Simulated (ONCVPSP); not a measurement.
**Run report: Th, pseudopotential generation**

Thorium (Th, Z = 90), core [Xe] 4f14 5d10 6s2, reference valence 5f1 6p6 6d1 7s2, valence charge 10. Level asked for: ONCV potential, PBE, fully relativistic, made with ONCVPSP 4.0.1.

Outcome:

```tsv
quantity	value
outcome	ended with an error
hardware	1 CPU thread, shared host
```

What went wrong:

The generator stopped with the message “ERROR pspot: first pseudo wave function has node, program will stop”. In words: the optimised pseudo-wave of the first projector has a node, so the radial equation cannot be inverted for a potential. It was at work on the s channel when it stopped.

Input:
```
# ATOM AND REFERENCE CONFIGURATION
# atsym  z   nc   nv     iexc    psfile
  Th 90.00   14    4        4      upf
#
#   n    l    f
    1    0    2.00
    2    0    2.00
    2    1    6.00
    3    0    2.00
    3    1    6.00
    3    2   10.00
    4    0    2.00
    4    1    6.00
    4    2   10.00
    4    3   14.00
    5    0    2.00
    5    1    6.00
    5    2   10.00
    6    0    2.00
    5    3    1.00
    6    1    6.00
    6    2    1.00
    7    0    2.00
#
# PSEUDOPOTENTIAL AND OPTIMIZATION
# lmax
    3
#
#   l,   rc,      ep,       ncon, nbas, qcut
    0    3.10    0.00    4    8    2.70
    1    3.00    0.00    4    9    4.60
    2    3.55    0.00    4    9    3.80
    3    2.00    0.00    4    8    9.80
#
# LOCAL POTENTIAL
# lloc, lpopt,  rc(5),   dvloc0
    3    5    2.00    0.00
#
# VANDERBILT-KLEINMAN-BYLANDER PROJECTORs
# l, nproj, debl
    0    3    1.60
    1    1    3.80
    2    2    1.40
    3    0    2.00
#
# MODEL CORE CHARGE
# icmod, fcfact, rcfact
    3    5.25    1.40
#
# LOG DERIVATIVE ANALYSIS
# epsh1, epsh2, depsh
   -2.00    5.00    0.02
#
# OUTPUT GRID
# rlmax, drl
    6.00    0.01
#
# TEST CONFIGURATIONS
# ncnf
    4
# nvcnf
#   n    l    f
    4
    5    3    0.00
    6    1    6.00
    6    2    2.00
    7    0    2.00
#
    4
    5    3    0.00
    6    1    6.00
    6    2    2.00
    7    0    1.00
#
    4
    5    3    0.00
    6    1    6.00
    6    2    2.00
    7    0    0.00
#
    5
    5    3    0.00
    6    1    6.00
    6    2    2.00
    7    0    1.00
    7    1    1.00
#
```

Command:
```bash
oncvpspr.x < Th.dat > Th.out
```

Log (extracts):
```
ONCVPSP  (Optimized Norm-Conservinng Vanderbilt PSeudopotential)
relativistic version 4.0.1

#   n    l    f        energy (Ha)
    1    0    2.00    -4.0355561D+03
    2    0    2.00    -7.4734565D+02
    2    1    6.00    -5.9370878D+02    -7.1994064D+02
    3    0    2.00    -1.8713262D+02
    3    1    6.00    -1.4581234D+02    -1.7472633D+02
    3    2   10.00    -1.2015466D+02    -1.2608418D+02
    4    0    2.00    -4.6919320D+01
    4    1    6.00    -3.3925168D+01    -4.1376074D+01
    4    2   10.00    -2.3694474D+01    -2.5071687D+01
    4    3   14.00    -1.1731129D+01    -1.2082161D+01
    5    0    2.00    -1.0203196D+01
    5    1    6.00    -6.3947040D+00    -8.0975764D+00
    5    2   10.00    -3.0775769D+00    -3.3266478D+00
    6    0    2.00    -1.5837657D+00
    5    3    1.00    -3.4232880D-02    -5.4870689D-02
    6    1    6.00    -7.1734256D-01    -9.9083052D-01
    6    2    1.00    -8.1025456D-02    -9.6691093D-02
    7    0    2.00    -1.5024107D-01

Reference configufation results
  iterations    27
  all-electron total energy (Ha)   -2.65365098D+04

Begin loop to  construct optimized pseudo wave functions
and semi-local pseudopoentials for all angular momenta

   Wellstate for l =  0  n =  9 kap= -1
     eigenvalue =   1.4498
     asymptotic potential =   1.9498
     half-point radius =  5.6633

   Wellstate for l =  0  n = 10 kap= -1
     eigenvalue =   3.0498
     asymptotic potential =   3.5498
     half-point radius =  5.2183

Calculating optimized projector #   1

 for l=   0

    Fraction of norm inside rc  0.206329
    Optimizing pswf for qcut=   2.70 a_B^-1,  ecut=   3.65 Ha
    Residual kinetic energy error=  2.62D-05 Ha
 ERROR pspot:  first pseudo wave function has node,          program will stop
 ERROR pspot: try changing psp parameters for this l
```

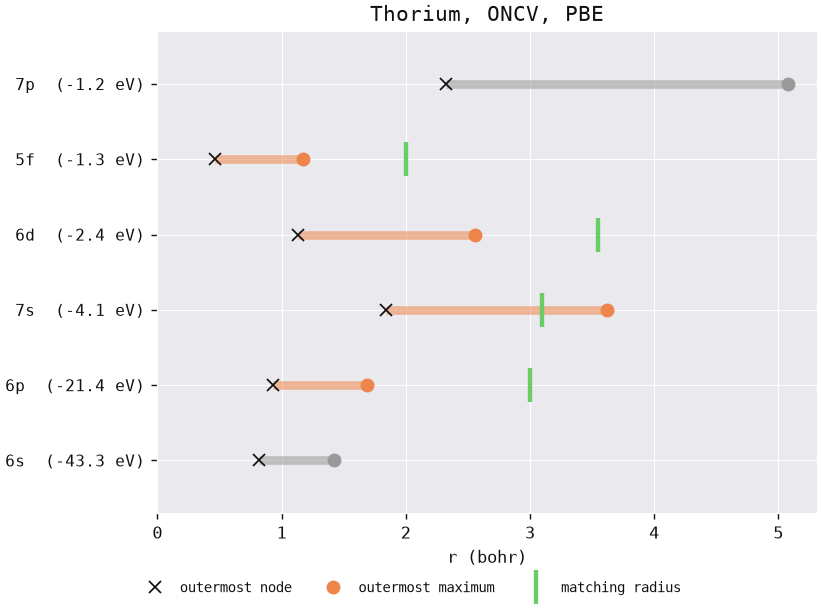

Outer shells of the all-electron reference atom: each bar runs from the outermost node (or the nucleus) to the outermost maximum of u(r); the tick is the radius chosen for the pseudo-wave. Shells without a tick have no pseudo-wave of their own. Levels, nodes and maxima are from ld1.x, scalar-relativistic.

- Radii against the shells: 6p: 3.00 bohr, outside the maximum; 7s: 3.10 bohr, between node and maximum; 6d: 3.55 bohr, outside the maximum; 5f: 2.00 bohr, outside the maximum.

The ONCVPSP run behind this lasted 0.45 s of wall time on one thread (processor not recorded).
